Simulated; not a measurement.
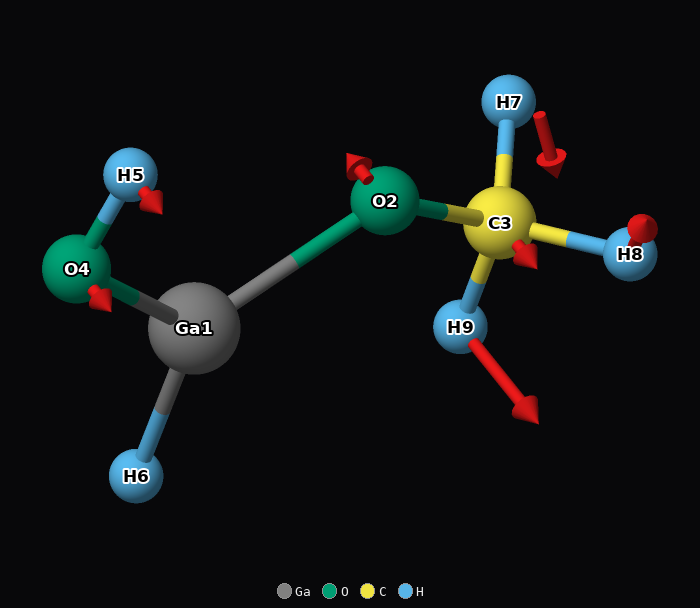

The arrows show one normal mode. Harmonic vibrations computed with RKS PBE0-D4/def2-TZVP at a stationary point of the same level.

Q: What kind of motion is it?

A: A torsion or out-of-plane motion in which bond lengths and bond angles hardly change.

Q: At what wavenumber does it lie?

A: 103 cm⁻¹; it is mode 2 of 21 counted from the lowest.

Run time: the PBE0-D4/def2-TZVP vibrational analysis behind this (9 atoms in its input) needed 53 s on 4 threads (processor not recorded). The program was a development build.
